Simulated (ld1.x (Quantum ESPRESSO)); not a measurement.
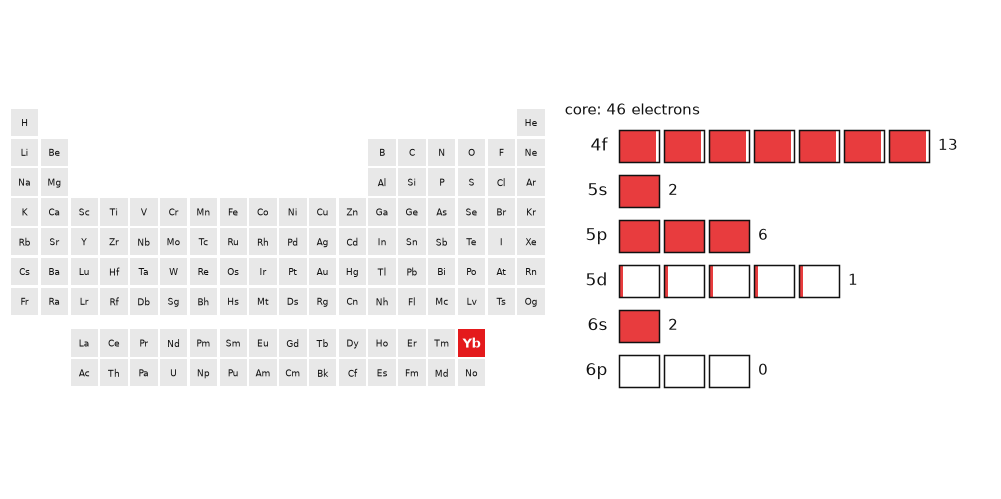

**Figure 1.** Left, the place of ytterbium in the periodic table; right, the valence shells of the reference configuration: a box for each of the 2l + 1 orbitals, shaded by the share of the shell that is filled, with the electron count at the right.

# Pseudopotential generation for Yb

Ytterbium (Yb, Z = 70), core [Kr] 4d10, reference valence 4f13 5s2 5p6 5d1 6s2 6p0, valence charge 24. Level asked for: ultrasoft potential, PBE, scalar-relativistic, made with ld1.x (Quantum ESPRESSO) 7.5.

**Input file**
```
 &input
   title='Yb', zed=70., rel=1, dft='PBE', iswitch=3,
   config='[Xe] 4f13 5d1 6s2 6p0',
   nld=4, rlderiv=3.65, eminld=-6.0, emaxld=5.0, deld=0.02
 /
 &inputp
   pseudotype=3, tm=.true., lloc=-2, rcloc=2.90,
   nlcc=.true., rcore=0.70,
   file_pseudopw='Yb.UPF', file_wfcaegen='ae.wfc', file_wfcncgen='nc.wfc', file_beta='beta', file_chi='chi', file_wfcusgen='us.wfc'
 /
8
5S  1  0   2.00   0.00  1.85  1.95  0.0
6S  2  0   2.00   0.00  1.85  1.95  0.0
5P  2  1   6.00   0.00  2.90  3.05  0.0
6P  3  1   0.00   0.00  2.90  3.05  0.0
5D  3  2   1.00   0.00  2.40  3.35  0.0
5D  3  2   0.00  -0.35  2.40  3.35  0.0
4F  4  3  13.00   0.00  0.55  0.75  0.0
4F  4  3   0.00  -0.30  0.55  0.75  0.0
 &test
   configts(1)='4f13 5s2 5p6 5d1 6s2 6p0'
 /
```

Hardware: 1 CPU thread, shared host.

Command:
```bash
ld1.x < Yb.in > Yb.out
```

**The program's output**
```
     Program LD1 v.7.5
     --------------------------- All-electron run ----------------------------

     Yb
     scalar relativistic calculation

     atomic number is 70.00
     dft =PBE   lsd =0 sic =0 latt =0  beta=0.20 tr2=1.0E-14
     Exchange-correlation= PBE
                           (   1   4   3   4   0   0   0)
     mesh =1269 r(mesh) =  99.63413 a.u. xmin = -7.00 dx = 0.01250
     1 Ry =  13.60569312 eV, c = 137.03599908

     n l     nl                  e(Ry)          e(Ha)          e(eV)
     1 0     1S 1( 2.00)     -4501.9898     -2250.9949    -61252.6914
     2 0     2S 1( 2.00)      -763.1952      -381.5976    -10383.7998
     2 1     2P 1( 6.00)      -672.6237      -336.3119     -9151.5122
     3 0     3S 1( 2.00)      -172.4929       -86.2465     -2346.8857
     3 1     3P 1( 6.00)      -145.1964       -72.5982     -1975.4973
     4 0     4S 1( 2.00)       -34.3928       -17.1964      -467.9373
     4 1     4P 1( 6.00)       -25.4259       -12.7129      -345.9365
     3 2     3D 1(10.00)      -111.9848       -55.9924     -1523.6313
     5 0     5S 1( 2.00)        -4.3614        -2.1807       -59.3402
     5 1     5P 1( 6.00)        -2.2800        -1.1400       -31.0206
     4 2     4D 1(10.00)       -13.6277        -6.8139      -185.4145
     4 3     4F 1(13.00)        -0.7065        -0.3532        -9.6122
     5 2     5D 1( 1.00)        -0.1367        -0.0684        -1.8602
     6 0     6S 1( 2.00)        -0.3362        -0.1681        -4.5737
     6 1     6P 1( 0.00)        -0.0985        -0.0492        -1.3399

     final scf error:  5.9E-15 reached in  43 iterations

     Etot =  -28119.247771 Ry,  -14059.623885 Ha, -382581.856019 eV

     Ekin =   30648.239932 Ry,   15324.119966 Ha,  416990.547281 eV
     Encl =  -69189.898667 Ry,  -34594.949334 Ha, -941376.528475 eV
     Eh   =   11007.171217 Ry,    5503.585609 Ha,  149760.193735 eV
     Exc  =    -584.760254 Ry,    -292.380127 Ha,   -7956.068561 eV

     normalization and overlap integrals

     s(1S/1S) =  1.000000  <r> =   0.0197  <r2> =    0.0005  r(max) =   0.0123
     s(2S/2S) =  1.000000  <r> =   0.0833  <r2> =    0.0082  r(max) =   0.0708
     s(2P/2P) =  1.000000  <r> =   0.0741  <r2> =    0.0067  r(max) =   0.0572
     s(3S/3S) =  1.000000  <r> =   0.2167  <r2> =    0.0537  r(max) =   0.1997
     s(3P/3P) =  1.000000  <r> =   0.2162  <r2> =    0.0542  r(max) =   0.1972
     s(4S/4S) =  1.000000  <r> =   0.4875  <r2> =    0.2683  r(max) =   0.4557
     s(4P/4P) =  1.000000  <r> =   0.5176  <r2> =    0.3049  r(max) =   0.4790
     s(3D/3D) =  1.000000  <r> =   0.1961  <r2> =    0.0451  r(max) =   0.1595
     s(5S/5S) =  1.000000  <r> =   1.1919  <r2> =    1.6003  r(max) =   1.0661
     s(5P/5P) =  1.000000  <r> =   1.4158  <r2> =    2.2849  r(max) =   1.2232
     s(4D/4D) =  1.000000  <r> =   0.5585  <r2> =    0.3621  r(max) =   0.4912
     s(4F/4F) =  1.000000  <r> =   0.7408  <r2> =    0.7312  r(max) =   0.4790
     s(5D/5D) =  1.000000  <r> =   2.9074  <r2> =   10.8278  r(max) =   1.8478
     s(6S/6S) =  1.000000  <r> =   3.6914  <r2> =   15.5520  r(max) =   3.1237
     s(6P/6P) =  1.000000  <r> =   5.4270  <r2> =   34.2814  r(max) =   4.3232

     ------------------------ End of All-electron run ------------------------

     --------------------- Generating US pseudopotential ---------------------

      Generating local potential from pseudized AE potential:
      Matching radius rcloc =   2.9000
      Enforcing V''(0)=0 (lloc=-2)

      Local pseudo, rcloc= 2.934 Estimated cut-off energy=     3.78 Ry

      Computing core charge for nlcc:

       r > 0.71 : true rho core
       r < 0.71 : rho core = a sin(br)/r    a=  58.54  b=   3.72

      Integrated core pseudo-charge :  14.98

      Wfc   5S  rcut= 1.871  Using Troullier-Martins method
      Wfc-us  5S rcutus= 1.967  Estimated cut-off energy=    14.33 Ry

      Wfc   6S  rcut= 1.871  Using Troullier-Martins method
      Wfc-us  6S rcutus= 1.967  Estimated cut-off energy=    28.96 Ry

      Wfc   5P  rcut= 2.934  Using Troullier-Martins method
      Wfc-us  5P rcutus= 3.085  Estimated cut-off energy=     9.43 Ry

      Wfc   6P  rcut= 2.934  Using Troullier-Martins method
      Wfc-us  6P rcutus= 3.085  Estimated cut-off energy=     7.27 Ry

      Wfc   5D  rcut= 2.402  Using Troullier-Martins method
      Wfc-us  5D rcutus= 3.325  Estimated cut-off energy=    10.39 Ry

      Wfc   5D  rcut= 2.402  Using Troullier-Martins method
      Wfc-us  5D rcutus= 3.325  Estimated cut-off energy=     9.72 Ry

      Wfc   4F  rcut= 0.550  Using Troullier-Martins method
      Wfc-us  4F rcutus= 0.742  Estimated cut-off energy=   283.28 Ry

      Wfc   4F  rcut= 0.550  Using Troullier-Martins method
      Wfc-us  4F rcutus= 0.742  Estimated cut-off energy=   284.94 Ry

       Warning: n=1, l=0 expected 0 nodes, found 1
       Setting wfc to zero for this iteration
       (This warning will only be printed once per wavefunction)

     ------------------- End of pseudopotential generation -------------------

     --------------------------- All-electron run ----------------------------

     Yb
     scalar relativistic calculation

     atomic number is 70.00
     dft =PBE   lsd =0 sic =0 latt =0  beta=0.20 tr2=1.0E-14
     Exchange-correlation= PBE
                           (   1   4   3   4   0   0   0)
     mesh =1269 r(mesh) =  99.63413 a.u. xmin = -7.00 dx = 0.01250
     1 Ry =  13.60569312 eV, c = 137.03599908

     n l     nl                  e(Ry)          e(Ha)          e(eV)
     1 0     1S 1( 2.00)     -4501.9898     -2250.9949    -61252.6914
     2 0     2S 1( 2.00)      -763.1952      -381.5976    -10383.7998
     2 1     2P 1( 6.00)      -672.6237      -336.3119     -9151.5122
     3 0     3S 1( 2.00)      -172.4929       -86.2465     -2346.8857
     3 1     3P 1( 6.00)      -145.1964       -72.5982     -1975.4973
     4 0     4S 1( 2.00)       -34.3928       -17.1964      -467.9373
     4 1     4P 1( 6.00)       -25.4259       -12.7129      -345.9365
     3 2     3D 1(10.00)      -111.9848       -55.9924     -1523.6313
     5 0     5S 1( 2.00)        -4.3614        -2.1807       -59.3402
     5 1     5P 1( 6.00)        -2.2800        -1.1400       -31.0206
     4 2     4D 1(10.00)       -13.6277        -6.8139      -185.4145
     4 3     4F 1(13.00)        -0.7065        -0.3532        -9.6122
     5 2     5D 1( 1.00)        -0.1367        -0.0684        -1.8602
     6 0     6S 1( 2.00)        -0.3362        -0.1681        -4.5737
     6 1     6P 1( 0.00)        -0.0985        -0.0492        -1.3399

     final scf error:  5.9E-15 reached in  43 iterations

     Etot =  -28119.247771 Ry,  -14059.623885 Ha, -382581.856019 eV

     Ekin =   30648.239932 Ry,   15324.119966 Ha,  416990.547281 eV
     Encl =  -69189.898667 Ry,  -34594.949334 Ha, -941376.528475 eV
     Eh   =   11007.171217 Ry,    5503.585609 Ha,  149760.193735 eV
     Exc  =    -584.760254 Ry,    -292.380127 Ha,   -7956.068561 eV

     normalization and overlap integrals

     s(1S/1S) =  1.000000  <r> =   0.0197  <r2> =    0.0005  r(max) =   0.0123
     s(2S/2S) =  1.000000  <r> =   0.0833  <r2> =    0.0082  r(max) =   0.0708
     s(2P/2P) =  1.000000  <r> =   0.0741  <r2> =    0.0067  r(max) =   0.0572
     s(3S/3S) =  1.000000  <r> =   0.2167  <r2> =    0.0537  r(max) =   0.1997
     s(3P/3P) =  1.000000  <r> =   0.2162  <r2> =    0.0542  r(max) =   0.1972
     s(4S/4S) =  1.000000  <r> =   0.4875  <r2> =    0.2683  r(max) =   0.4557
     s(4P/4P) =  1.000000  <r> =   0.5176  <r2> =    0.3049  r(max) =   0.4790
     s(3D/3D) =  1.000000  <r> =   0.1961  <r2> =    0.0451  r(max) =   0.1595
     s(5S/5S) =  1.000000  <r> =   1.1919  <r2> =    1.6003  r(max) =   1.0661
     s(5P/5P) =  1.000000  <r> =   1.4158  <r2> =    2.2849  r(max) =   1.2232
     s(4D/4D) =  1.000000  <r> =   0.5585  <r2> =    0.3621  r(max) =   0.4912
     s(4F/4F) =  1.000000  <r> =   0.7408  <r2> =    0.7312  r(max) =   0.4790
     s(5D/5D) =  1.000000  <r> =   2.9074  <r2> =   10.8278  r(max) =   1.8478
     s(6S/6S) =  1.000000  <r> =   3.6914  <r2> =   15.5520  r(max) =   3.1237
     s(6P/6P) =  1.000000  <r> =   5.4270  <r2> =   34.2814  r(max) =   4.3232

     ------------------------ End of All-electron run ------------------------

     Computing logarithmic derivative in   3.65200

       Warning: n=4, l=3 expected 0 nodes, found 1
       Setting wfc to zero for this iteration
       (This warning will only be printed once per wavefunction)

       Zero norm: self consistency problem; state:  1 (l=  3, j=0.0)
       Zero norm: self consistency problem; state:  2 (l=  0, j=0.0)

       Warning: n=2, l=0 expected 1 nodes, found 0
       Setting wfc to zero for this iteration
       (This warning will only be printed once per wavefunction)

       Zero norm: self consistency problem; state:  5 (l=  0, j=0.0)
       Zero norm: self consistency problem; state:  1 (l=  3, j=0.0)

       Warning: n=2, l=1 expected 0 nodes, found 1
       Setting wfc to zero for this iteration
       (This warning will only be printed once per wavefunction)

       Zero norm: self consistency problem; state:  3 (l=  1, j=0.0)

       Warning: n=3, l=2 expected 0 nodes, found 1
       Setting wfc to zero for this iteration
       (This warning will only be printed once per wavefunction)

       Zero norm: self consistency problem; state:  4 (l=  2, j=0.0)
       Zero norm: self consistency problem; state:  1 (l=  3, j=0.0)
       Zero norm: self consistency problem; state:  2 (l=  0, j=0.0)
       Zero norm: self consistency problem; state:  3 (l=  1, j=0.0)
       Zero norm: self consistency problem; state:  4 (l=  2, j=0.0)
       Zero norm: self consistency problem; state:  5 (l=  0, j=0.0)
       Zero norm: self consistency problem; state:  1 (l=  3, j=0.0)
       Zero norm: self consistency problem; state:  2 (l=  0, j=0.0)
       Zero norm: self consistency problem; state:  3 (l=  1, j=0.0)
       Zero norm: self consistency problem; state:  4 (l=  2, j=0.0)
       Zero norm: self consistency problem; state:  5 (l=  0, j=0.0)
       Zero norm: self consistency problem; state:  1 (l=  3, j=0.0)
       Zero norm: self consistency problem; state:  2 (l=  0, j=0.0)
       Zero norm: self consistency problem; state:  3 (l=  1, j=0.0)
       Zero norm: self consistency problem; state:  4 (l=  2, j=0.0)
       Zero norm: self consistency problem; state:  5 (l=  0, j=0.0)
       Zero norm: self consistency problem; state:  1 (l=  3, j=0.0)
       Zero norm: self consistency problem; state:  2 (l=  0, j=0.0)
       Zero norm: self consistency problem; state:  3 (l=  1, j=0.0)
       Zero norm: self consistency problem; state:  4 (l=  2, j=0.0)
       Zero norm: self consistency problem; state:  5 (l=  0, j=0.0)

 %%%%%%%%%%%%%%%%%%%%%%%%%%%%%%%%%%%%%%%%%%%%%%%%%%%%%%%%%%%%%%%%%%%%%%%%%%%%%%
     Error in routine run_pseudo (1):
     Errors in PS-KS equation
 %%%%%%%%%%%%%%%%%%%%%%%%%%%%%%%%%%%%%%%%%%%%%%%%%%%%%%%%%%%%%%%%%%%%%%%%%%%%%%

     stopping ...
```

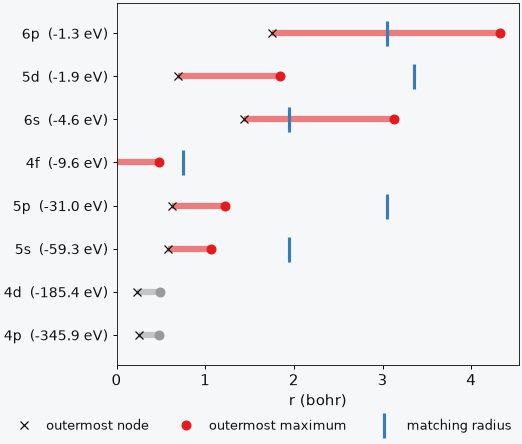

**Figure 2.** Outer shells of the all-electron reference atom: each bar runs from the outermost node (or the nucleus) to the outermost maximum of u(r); the tick is the radius chosen for the pseudo-wave. Shells without a tick have no pseudo-wave of their own. Levels, nodes and maxima are from ld1.x, scalar-relativistic.

- Radii against the shells: 5s: 1.95 bohr, outside the maximum; 5p: 3.05 bohr, outside the maximum; 4f: 0.75 bohr, outside the maximum; 6s: 1.95 bohr, between node and maximum; 5d: 3.35 bohr, outside the maximum; 6p: 3.05 bohr, between node and maximum.

**Outcome**

| quantity | value |
| --- | --- |
| outcome | ended with an error |
| wall time | 1 s |

**What went wrong**

The generator stopped with the message “run_pseudo: Errors in PS-KS equation”. In words: the pseudo-atom solver did not find the valence states with the expected number of nodes, which is the usual sign of a ghost state.
